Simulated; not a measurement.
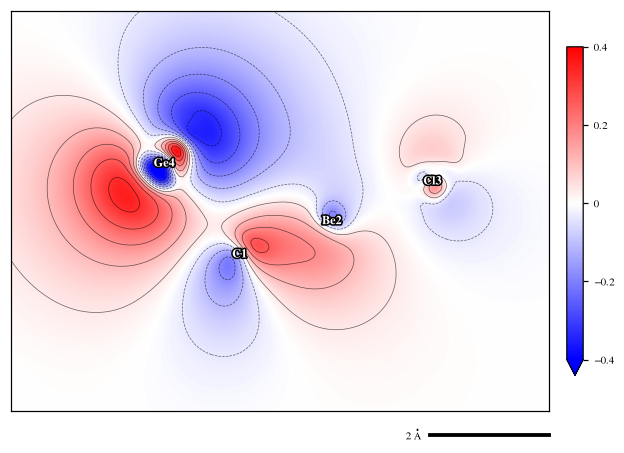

Figure. CH3BeClGe (SMILES [Cl][Be][CH2][GeH]). The LUMO on the plane of atoms Be2, C1 and Ge4 (values in Å⁻³ᐟ²; the overall sign is arbitrary).

Geometry: PBE-D3(BJ)/def2-SVP.

The calculation used isolated molecule in a Gaussian basis; Kohn-Sham density functional theory, functional PBE0.

Input

```
crystal:
  periodic: [false, false, false]
  atoms:
    - {symbol: C, position_ang: [0.552263, -1.196547, -0.257379]}
    - {symbol: Be, position_ang: [-0.224580, 0.222466, -0.663552]}
    - {symbol: Cl, position_ang: [-1.014702, 1.805437, -1.105708]}
    - {symbol: Ge, position_ang: [2.183325, -0.783299, 0.797522]}
    - {symbol: H, position_ang: [0.816993, -1.588119, -1.269156]}
    - {symbol: H, position_ang: [2.938317, -0.117505, -0.476228]}
    - {symbol: H, position_ang: [-0.128147, -1.894094, 0.273969]}
basis:
  gaussian:
    orbitals: def2-TZVPD
total_charge: 0
hamiltonian:
  xc: {name: PBE0}
output: {forces: true, orbitals: {seedname: orbitals}}
```

Command:

```sh
dft run input.yaml --threads 2 --pin off --max-ram 4350MiB --events-out events.jsonl --progress --plain --runs-dir runs
```

Question: What is the character of this orbital?

Answer: Its weight (Hirshfeld) is mainly on Ge4 (about 75 %), C1 (about 10 %) and Be2 (about 10 %). Its energy is −2.63 eV.

Time and hardware: the run behind this (7 atoms in its input) took 6 s of wall time on 2 threads of Arm Neoverse V2. The host was shared, so the time is rough. The program was a development build.
